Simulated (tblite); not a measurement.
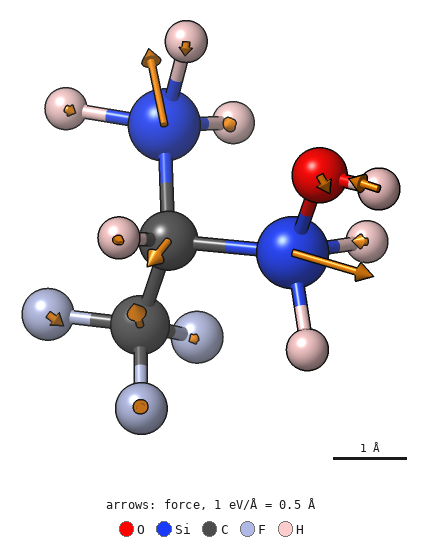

Starting geometry of C2H7F3OSi2 with the computed forces as orange arrows. Style: ball-and-stick. Shown from a free direction.

Theory: tblite 0.8.0, GFN2-xTB geometry optimisation, gas phase. 

**What follows when this structure is relaxed?**

It isn't relaxed: the largest force vector, on a Si atom, is 2.70 eV/Å. The final displacements have little in common with the starting forces (cosine between the two patterns 0.27). The energy falls by 37.4 kJ/mol in 64 geometry steps. The atom that moves furthest after the best rigid fit is an H atom (0.36 Å). Largest moves by element: H 0.36 Å, Si 0.21 Å, O 0.16 Å, F 0.14 Å, C 0.10 Å. Near-neighbour distances that change, for instance: C–Si 1.834 → 1.913 Å, C–Si 1.848 → 1.902 Å, O–Si 1.651 → 1.623 Å, H–Si 1.486 → 1.463 Å. Bond angles that change, for instance: O–Si–C 114.3° → 101.1°, Si–C–Si 106.2° → 115.6°, Si–O–H 115.6° → 121.8°.

The GFN2-xTB geometry optimisation behind this (15 atoms in its input) took 0.34 s (wall time) on one thread of Arm Neoverse V2, with a peak memory of 0.18 GiB. The host was shared with other jobs, which can slow a run.
